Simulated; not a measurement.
# interstitial Na in V: molecular dynamics

Aim: see whether the interstitial stays in its void or moves on. The start is relaxed first. Runs: 300 steps of 2 fs under a Langevin thermostat at 600 K; 300 steps of 2 fs under a Nosé-Hoover thermostat at 840 K. The host cell (bcc) has 16 atoms; the extra atom is the last.

Method: DFT PBE, plane waves, PAW, scalar-relativistic, no spin polarisation.

**1. The system as given**

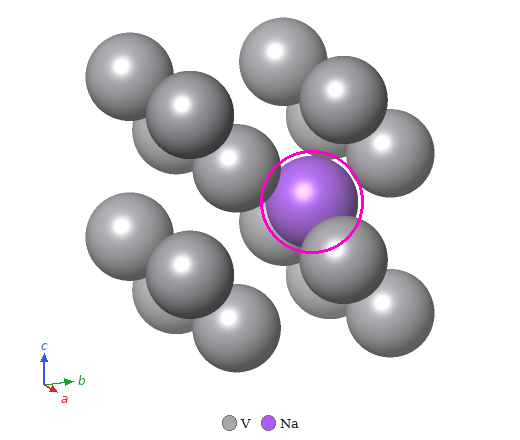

The starting structure, seen slightly off an axis (vanadium grey, sodium purple). Each atom of the cell is drawn once, at one copy chosen for all pictures, so bonds across the cell's faces may be missing. Ringed: Na17.

The coordinates stand in the first input below.

**2. Preparing the start**

input.yaml

```yaml
accuracy: low
crystal:
  lattice:
    - [6.04, 0.0, 0.0]
    - [0.0, 6.04, 0.0]
    - [0.0, 0.0, 6.04]
  atoms:
    - { symbol: V, position: [0.0, 0.0, 0.0] }
    - { symbol: V, position: [0.5, 0.0, 0.0] }
    - { symbol: V, position: [0.0, 0.5, 0.0] }
    - { symbol: V, position: [0.0, 0.0, 0.5] }
    - { symbol: V, position: [0.25, 0.25, 0.25] }
    - { symbol: V, position: [0.5, 0.5, 0.0] }
    - { symbol: V, position: [0.5, 0.0, 0.5] }
    - { symbol: V, position: [0.75, 0.25, 0.25] }
    - { symbol: V, position: [0.0, 0.5, 0.5] }
    - { symbol: V, position: [0.25, 0.75, 0.25] }
    - { symbol: V, position: [0.25, 0.25, 0.75] }
    - { symbol: V, position: [0.5, 0.5, 0.5] }
    - { symbol: V, position: [0.75, 0.75, 0.25] }
    - { symbol: V, position: [0.75, 0.25, 0.75] }
    - { symbol: V, position: [0.25, 0.75, 0.75] }
    - { symbol: V, position: [0.75, 0.75, 0.75] }
    - { symbol: Na, position: [0.4908746, 0.7484628, 0.3684881] }
basis:
  ecutwfc: 420.0
kpoints:
  mp_grid: { grid: [2, 2, 2] }
hamiltonian:
  xc: pbe
scf:
  occupations: { method: fermi_dirac, width: 0.05 }
  lower_state_search: "off"
relax:
  f_tol: 0.08
  max_steps: 25
  adjacent_minimum: "off"
```

Started as:

```sh
dft run input.yaml --threads 2 --pin off --max-ram 5120MiB --backend cpu --events-out ev --progress --plain --runs-dir out
```

What it wrote, cut to the lines that bear on the results:

```text
Warning: RAYON_NUM_THREADS=2 ignored (pool sized by the plan → 2); use --threads N
[...]
Pseudopotentials: kind: paw
Pseudopotential: V, paw, valence charge 13, recommended cutoff 420 eV (normal), V.paw
Pseudopotential: Na, paw, valence charge 9, recommended cutoff 420 eV (normal), Na.paw
Functional definition: PBE
[...]
Crystal: 17 atoms, lattice volume = 220.349 Å³
Basis set: ecut = 420 eV, 4337 PW (Γ), exchange–correlation on 90×90×90 points (8 copies of the dense FFT grid, shifted against one another)
Bands: 131, of which v1, the nominal top of the filled ones, is band 109 counted from 1 (108 counted from 0)
Symmetry: 1 space group operations
Space group: P1 (ITA 1), of the structure as read, at distance tolerance 6.0e-5 Å
[...]
relax step  10: F+E_penalty+E_count = -48077.45992619 eV  Δ(F+E_penalty+E_count) = -4.156e-2 eV  max|allowed force component| = 1.982e-1 eV/Å  Δτ_max = 0.2000 Å  (6 SCF iters, dr2 threshold 4.43e-5 eV, accepted)
[...]
relax step  12: F+E_penalty+E_count = -48077.58876596 eV  Δ(F+E_penalty+E_count) = -1.037e-1 eV  max|allowed force component| = 9.081e-2 eV/Å  Δτ_max = 0.1869 Å  (6 SCF iters, dr2 threshold 1.00e-4 eV, accepted)
[...]
relax step  13: F+E_penalty+E_count = -48077.59130595 eV  Δ(F+E_penalty+E_count) = -2.540e-3 eV  max|allowed force component| = 4.771e-2 eV/Å  Δτ_max = 0.0151 Å  (7 SCF iters, accepted)
NSCF: frozen V_eff on 8 k-points
[...]
Free energy (F): -48077.591306 eV
[...]
E sigma→0 (E₀):  -48077.530462 eV
Entropy (-TS):   -0.121688 eV (-7.158 meV/atom)
Fermi energy:    16.895077 eV
[...]
```

**3. More of the same log: start relaxed**

The log, continued:

```text
  E_vpaw       = -3219.468091  (= ΣTr[D̂ρ^β])
  E_aug_tail   = 0.004186  (compensation charges beyond the density's cutoff)
  E_ewald      = -24386.423020
  E_smearing   = -0.121688  (= −TS)
  E_closure    = -0.000000  (closes the sum)
  Σ components = -48077.591306   (vs F -48077.591306, Δ=0.00e0)
--- Forces (eV/Å), atoms counted from 1 ---
  atom   1  V     -0.00844398     0.00802579    -0.01622628
  atom   2  V      0.01142711     0.03726421    -0.02991777
  atom   3  V     -0.04055710    -0.01122165    -0.04547189
  atom   4  V     -0.03474229     0.02514708     0.00799868
  atom   5  V     -0.00113265    -0.01367512    -0.00156693
  atom   6  V      0.00948097    -0.02387411    -0.00735020
  atom   7  V      0.00735388     0.00848388     0.00467308
  atom   8  V      0.03170260    -0.02613726    -0.01194394
  atom   9  V     -0.00072047    -0.00948748     0.00968167
  atom  10  V     -0.02708572     0.03626247    -0.02146208
  atom  11  V     -0.01083886    -0.01336963     0.01604485
  atom  12  V      0.02757915    -0.02927128     0.04770397
  atom  13  V      0.00271055     0.00630058    -0.00641883
  atom  14  V      0.00922364    -0.01376161     0.01687933
  atom  15  V      0.00684461    -0.00037506     0.00615984
  atom  16  V      0.01947324     0.01302690     0.02672621
  atom  17  Na    -0.00229337     0.00667944     0.00445605
  max |Σ_I F_I| component: 3.42e-5 eV/Å
--- Band table (eV; the first three rows and the last of 8) ---
  k-point 0: bands = ["-46.9944", "-46.8453", "-46.7959", "-46.7924", "-46.7922", "-46.7866", "-46.7865", "-46.7744", "-46.7742", "-46.7734", "-46.7732", "-46.7459", "-46.7135", "-46.6843", "-46.4672", "-46.2686", "-35.9903", "-22.0049", "-21.4381", "-21.2575", "-21.2569", "-21.0865", "-21.0787", "-21.0786", "-20.9980", "-20.9779", "-20.9771", "-20.7963", "-20.7962", "-20.7724", "-20.7630", "-20.7572", "-20.7568", "-20.6840", "-20.6835", "-20.6832", "-20.6787", "-20.6784", "-20.6739", "-20.6356", "-20.5741", "-20.5738", "-20.5642", "-20.5434", "-20.5246", "-20.5245", "-20.4894", "-20.4891", "-20.4767", "-20.4741", "-20.4741", "-20.3663", "-20.3662", "-20.3503", "-20.3499", "-20.2931", "-20.2605", "-20.2604", "-20.2430", "-20.2107", "-20.2100", "-20.1376", "-20.0607", "-20.0600", "-19.3975", "-8.1894", "-7.8451", "-7.8448", "10.2374", "13.3467", "13.3472", "13.4452", "13.4455", "13.7616", "13.8170", "13.8179", "13.8181", "13.8601", "13.8946", "13.8952", "13.9209", "13.9212", "14.0502", "15.0655", "15.0957", "15.0963", "15.1803", "15.1807", "15.5574", "15.6640", "15.6644", "15.7119", "15.7121", "15.7466", "15.7471", "15.8886", "15.9691", "16.2349", "16.2368", "16.2636", "16.3280", "16.6246", "16.8165", "16.9412", "16.9419", "17.1065", "17.1070", "17.2539", "17.2542", "17.3503", "17.5879", "17.5887", "17.6789", "17.8118", "18.0572", "18.0580", "18.1210", "18.2002", "18.2006", "18.2638", "18.2646", "18.3643", "18.4626", "18.7767", "18.7776", "18.8793", "18.9171", "18.9175", "19.0076", "19.0776", "19.0781"]
  k-point 1: bands = ["-46.9550", "-46.9103", "-46.8123", "-46.7977", "-46.7849", "-46.7842", "-46.7812", "-46.7764", "-46.7697", "-46.7668", "-46.7593", "-46.7204", "-46.7106", "-46.7089", "-46.4583", "-46.2721", "-35.9903", "-22.0131", "-21.4172", "-21.1908", "-21.1178", "-21.0948", "-21.0881", "-20.9735", "-20.9621", "-20.9552", "-20.9394", "-20.9381", "-20.9351", "-20.9243", "-20.9145", "-20.8091", "-20.7973", "-20.7791", "-20.7091", "-20.7022", "-20.6987", "-20.6342", "-20.6078", "-20.5699", "-20.5592", "-20.5304", "-20.5282", "-20.5124", "-20.5052", "-20.5025", "-20.4693", "-20.4264", "-20.4153", "-20.3827", "-20.3793", "-20.3782", "-20.3717", "-20.3452", "-20.3402", "-20.3394", "-20.3240", "-20.3042", "-20.2695", "-20.2302", "-20.1850", "-20.1456", "-20.1348", "-20.0637", "-19.3788", "-8.1899", "-7.8451", "-7.8446", "11.3619", "11.4720", "13.5765", "13.5840", "13.7196", "13.7580", "13.8535", "13.9342", "14.0187", "14.0899", "14.1419", "14.1964", "14.2811", "14.5333", "14.5367", "14.6195", "14.6389", "14.7529", "15.1746", "15.2248", "15.2588", "15.5147", "15.5557", "15.5683", "15.7960", "15.9864", "16.0221", "16.2245", "16.2390", "16.2533", "16.3380", "16.3481", "16.3888", "16.3970", "16.4667", "16.5929", "16.6028", "16.6514", "16.7669", "16.8285", "17.0053", "17.0232", "17.1507", "17.1971", "17.2745", "17.3917", "17.6205", "17.6620", "18.0525", "18.0837", "18.1347", "18.2572", "18.2598", "18.4084", "18.4397", "18.5857", "18.7185", "18.8084", "18.8354", "18.8884", "18.8999", "19.0252", "19.1500"]
  k-point 2: bands = ["-46.9552", "-46.9101", "-46.8122", "-46.7981", "-46.7849", "-46.7842", "-46.7812", "-46.7762", "-46.7697", "-46.7666", "-46.7594", "-46.7204", "-46.7104", "-46.7092", "-46.4583", "-46.2721", "-35.9903", "-22.0132", "-21.4171", "-21.1914", "-21.1173", "-21.0951", "-21.0880", "-20.9731", "-20.9619", "-20.9550", "-20.9396", "-20.9382", "-20.9351", "-20.9243", "-20.9144", "-20.8086", "-20.7976", "-20.7794", "-20.7093", "-20.7023", "-20.6986", "-20.6343", "-20.6075", "-20.5699", "-20.5596", "-20.5304", "-20.5284", "-20.5120", "-20.5051", "-20.5028", "-20.4692", "-20.4265", "-20.4149", "-20.3828", "-20.3797", "-20.3782", "-20.3716", "-20.3452", "-20.3401", "-20.3390", "-20.3241", "-20.3045", "-20.2699", "-20.2299", "-20.1851", "-20.1463", "-20.1344", "-20.0632", "-19.3788", "-8.1899", "-7.8449", "-7.8447", "11.3619", "11.4721", "13.5761", "13.5835", "13.7195", "13.7579", "13.8539", "13.9344", "14.0187", "14.0902", "14.1419", "14.1972", "14.2821", "14.5329", "14.5371", "14.6192", "14.6388", "14.7525", "15.1747", "15.2257", "15.2587", "15.5141", "15.5553", "15.5685", "15.7970", "15.9862", "16.0224", "16.2237", "16.2387", "16.2537", "16.3380", "16.3481", "16.3879", "16.3964", "16.4676", "16.5931", "16.6019", "16.6515", "16.7670", "16.8302", "17.0037", "17.0237", "17.1495", "17.1979", "17.2748", "17.3919", "17.6184", "17.6616", "18.0519", "18.0851", "18.1335", "18.2573", "18.2603", "18.4075", "18.4399", "18.5859", "18.7182", "18.8077", "18.8359", "18.8884", "18.8995", "19.0260", "19.1506"]
  k-point 7: bands = ["-46.9004", "-46.8766", "-46.8393", "-46.8392", "-46.8341", "-46.8339", "-46.8176", "-46.7669", "-46.7410", "-46.7268", "-46.7266", "-46.7261", "-46.7258", "-46.6908", "-46.4464", "-46.2768", "-35.9902", "-22.0074", "-21.4086", "-21.0959", "-21.0954", "-21.0784", "-21.0776", "-20.9068", "-20.8904", "-20.8902", "-20.8821", "-20.8819", "-20.8807", "-20.8653", "-20.8311", "-20.8304", "-20.8288", "-20.8286", "-20.8266", "-20.8263", "-20.8205", "-20.7645", "-20.7643", "-20.6908", "-20.6906", "-20.5657", "-20.5537", "-20.4220", "-20.4199", "-20.4192", "-20.4021", "-20.3968", "-20.3967", "-20.3953", "-20.3950", "-20.3850", "-20.3846", "-20.3789", "-20.3787", "-20.3422", "-20.3351", "-20.2359", "-20.2350", "-20.1734", "-20.1706", "-20.1704", "-20.1039", "-20.1030", "-19.3768", "-8.1902", "-7.8447", "-7.8444", "13.1657", "13.2376", "13.2378", "13.2469", "13.2633", "13.2636", "13.3532", "13.6386", "14.1856", "14.1862", "14.3988", "14.3998", "14.9483", "14.9496", "15.0214", "15.1637", "15.1644", "15.2532", "15.2540", "15.2685", "15.3963", "15.4721", "15.4961", "15.5056", "15.5065", "15.7128", "15.7144", "15.7730", "15.8468", "15.8481", "15.8838", "15.8846", "15.9165", "15.9724", "15.9770", "15.9774", "15.9982", "16.0399", "16.1518", "16.1521", "16.1823", "16.1833", "16.3862", "16.7473", "16.7479", "16.9004", "17.4389", "17.4399", "18.1333", "18.1355", "18.2408", "18.3749", "18.3769", "18.7657", "18.8692", "18.8705", "18.8716", "18.8736", "19.1229", "19.1236", "19.1488", "19.1753", "19.1920"]
--- Relaxed structure (13 steps of the walk, 12 accepted, 0 SCFs on fresh bases) ---
  F+E_penalty+E_count = -48077.59130595 eV   max|allowed force component| = 4.771e-2 eV/Å
  atoms:
    - { symbol: V, position: [-0.015647738871997618, 0.029755573668944966, -0.02259487366182107] }
    - { symbol: V, position: [0.504633618171705, 0.004684748002831458, 0.002034210649641377] }
    - { symbol: V, position: [0.009424334060350335, 0.5093953992952738, 0.002303731298238412] }
    - { symbol: V, position: [0.009359509202758177, 0.004883153853922163, 0.4975527695147993] }
    - { symbol: V, position: [0.2521409247136189, 0.24963113422418126, 0.24492813269066216] }
    - { symbol: V, position: [0.5114596464067128, 0.5029455285422905, -0.008174499309148507] }
    - { symbol: V, position: [0.5115226929848155, 0.014835652180248151, 0.5043552868161929] }
    - { symbol: V, position: [0.7543465650114726, 0.2596126036734213, 0.25181678323116424] }
    - { symbol: V, position: [-0.0008683504738143212, 0.5025143165331679, 0.504335653646154] }
    - { symbol: V, position: [0.1820692046534837, 0.8318479462514783, 0.17476404668353043] }
    - { symbol: V, position: [0.25919835814996706, 0.25948008402279304, 0.7473791388909736] }
    - { symbol: V, position: [0.5816357342999697, 0.4325085423603454, 0.573648824458299] }
    - { symbol: V, position: [0.7645229378535068, 0.7619115776173445, 0.24503349452422116] }
    - { symbol: V, position: [0.779058160991562, 0.2351127162183422, 0.7718834285915508] }
    - { symbol: V, position: [0.2518760130105026, 0.7620639093698953, 0.7573191669376136] }
    - { symbol: V, position: [0.7545730533107469, 0.7549351326051225, 0.7472082257133029] }
    - { symbol: Na, position: [0.38156993652464066, 0.6323447815803986, 0.3746945793246266] }
```

Run time: 33 s. Hardware: 2 threads of AMD EPYC 9B45 (Zen 5), shared host; peak memory 0.86 GiB.

The steps of the relaxation:

| step | energy from step 1 (eV/cell) | largest force component (eV/Å) |
| --- | --- | --- |
| 1 | 0.0000 | 14.9640 |
| 2 | -6.4979 | 7.3120 |
| 3 | -9.6232 | 1.9405 |
| 4 | -9.9040 | 1.3019 |
| 5x | -9.4286 | 0.9415 |
| 6 | -10.1127 | 0.4828 |
| 7 | -10.1761 | 0.1962 |
| 8 | -10.2405 | 0.1804 |
| 9 | -10.2899 | 0.2289 |
| 10 | -10.3315 | 0.1982 |
| 11 | -10.3566 | 0.6879 |
| 12 | -10.4603 | 0.0908 |
| 13 | -10.4629 | 0.0477 |

Step 1 is the start. 1 step was tried and not accepted (5; marked x where the table lists them).

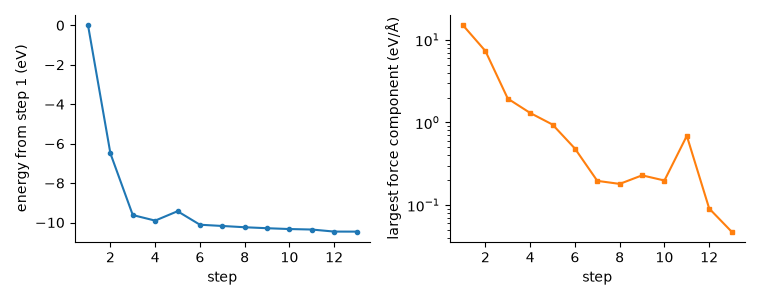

How energy and force went from step to step.

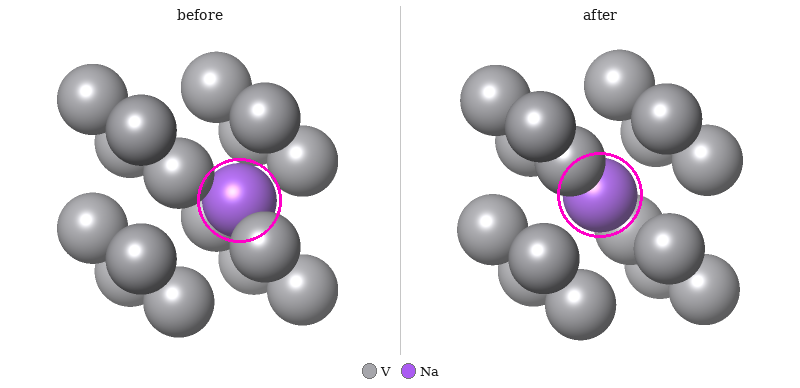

Before and after, at one scale. Each atom of the cell is drawn once, at one copy chosen for all pictures, so bonds across the cell's faces may be missing.

The atom that moved most is Na17, by 0.96 Å.

**4. Run 1**

300 steps of 2 fs under a Langevin thermostat at 600 K, from the relaxed start.

input.yaml

```yaml
accuracy: low
crystal:
  lattice:
    - [6.04, 0.0, 0.0]
    - [0.0, 6.04, 0.0]
    - [0.0, 0.0, 6.04]
  atoms:
    - { symbol: V, position: [-0.01564774, 0.02975557, -0.02259487] }
    - { symbol: V, position: [0.50463362, 0.00468475, 0.00203421] }
    - { symbol: V, position: [0.00942433, 0.5093954, 0.00230373] }
    - { symbol: V, position: [0.00935951, 0.00488315, 0.49755277] }
    - { symbol: V, position: [0.25214092, 0.24963113, 0.24492813] }
    - { symbol: V, position: [0.51145965, 0.50294553, -0.0081745] }
    - { symbol: V, position: [0.51152269, 0.01483565, 0.50435529] }
    - { symbol: V, position: [0.75434657, 0.2596126, 0.25181678] }
    - { symbol: V, position: [-0.00086835, 0.50251432, 0.50433565] }
    - { symbol: V, position: [0.1820692, 0.83184795, 0.17476405] }
    - { symbol: V, position: [0.25919836, 0.25948008, 0.74737914] }
    - { symbol: V, position: [0.58163573, 0.43250854, 0.57364882] }
    - { symbol: V, position: [0.76452294, 0.76191158, 0.24503349] }
    - { symbol: V, position: [0.77905816, 0.23511272, 0.77188343] }
    - { symbol: V, position: [0.25187601, 0.76206391, 0.75731917] }
    - { symbol: V, position: [0.75457305, 0.75493513, 0.74720823] }
    - { symbol: Na, position: [0.38156994, 0.63234478, 0.37469458] }
basis:
  ecutwfc: 420.0
kpoints:
  mp_grid: { grid: [2, 2, 2] }
hamiltonian:
  xc: pbe
scf:
  occupations: { method: fermi_dirac, width: 0.05 }
  lower_state_search: "off"
md:
  timestep: 2
  n_steps: 300
  ensemble: nvt_langevin
  temperature: 600.0
  initial_velocities: maxwell_boltzmann
  seed: 257985
  friction: 0.05
```

Started as:

```sh
dft run input.yaml --threads 2 --pin off --max-ram 5120MiB --backend cpu --events-out ev --progress --plain --runs-dir out
```

What it wrote, cut to the lines that bear on the results:

```text
Warning: md: disabling space-group detection — thermal motion breaks the input geometry's symmetry, so no spatial operation reduces the k-mesh or symmetrises the density; time reversal is kept, so that k and −k are solved as one point where they differ and the mesh holds both, and exact [...]
Warning: RAYON_NUM_THREADS=2 ignored (pool sized by the plan → 2); use --threads N
[...]
[... 3 set-up lines as earlier in the session ...]
[...]
md step    17: t =    34.00 fs  T =   535.9 K  F+E_penalty+E_count = -48076.23011804 eV  E_kin = 1.177500 eV  (7 SCF iters)
[...]
md step    34: t =    68.00 fs  T =   719.2 K  F+E_penalty+E_count = -48076.60776993 eV  E_kin = 1.580482 eV  (7 SCF iters)
[...]
md step    51: t =   102.00 fs  T =   747.8 K  F+E_penalty+E_count = -48076.64966813 eV  E_kin = 1.643225 eV  (7 SCF iters)
[...]
md step    67: t =   134.00 fs  T =   422.7 K  F+E_penalty+E_count = -48076.41712849 eV  E_kin = 0.928747 eV  (7 SCF iters)
md step    68: t =   136.00 fs  T =   391.5 K  F+E_penalty+E_count = -48076.42165641 eV  E_kin = 0.860309 eV  (7 SCF iters)
```

**5. More of the same log: dynamics from the start**

Output, continued, cut to the lines that bear on the results:

```text
md step    69: t =   138.00 fs  T =   400.8 K  F+E_penalty+E_count = -48076.45469923 eV  E_kin = 0.880805 eV  (7 SCF iters)
[...]
md step    84: t =   168.00 fs  T =   728.5 K  F+E_penalty+E_count = -48076.87570419 eV  E_kin = 1.600834 eV  (7 SCF iters)
[...]
md step    99: t =   198.00 fs  T =   521.4 K  F+E_penalty+E_count = -48076.28720001 eV  E_kin = 1.145784 eV  (6 SCF iters)
[...]
  atom   4  V     -0.70111874    -0.15997743     2.05402944
  atom   5  V      0.35349518     1.48207363    -0.62097494
  atom   6  V     -0.31665615    -0.37525977     0.93593388
  atom   7  V     -0.13786121    -0.66603578    -0.86948632
  atom   8  V     -0.97356045     0.07467493    -0.18423869
[...]
--- Band table (eV; the first three rows and the last of 8) ---
[...]
--- MD trajectory: 300 steps, t = 0.0 → 600.0 fs ---
  final state: T = 517.4 K   F+E_penalty+E_count = -48076.08291857 eV   E_kin = 1.137051 eV
```

It took 9.7 min on 2 threads of AMD EPYC 9B45 (Zen 5), shared host; peak memory 0.93 GiB.

(Part 1 of 3 ends here.)
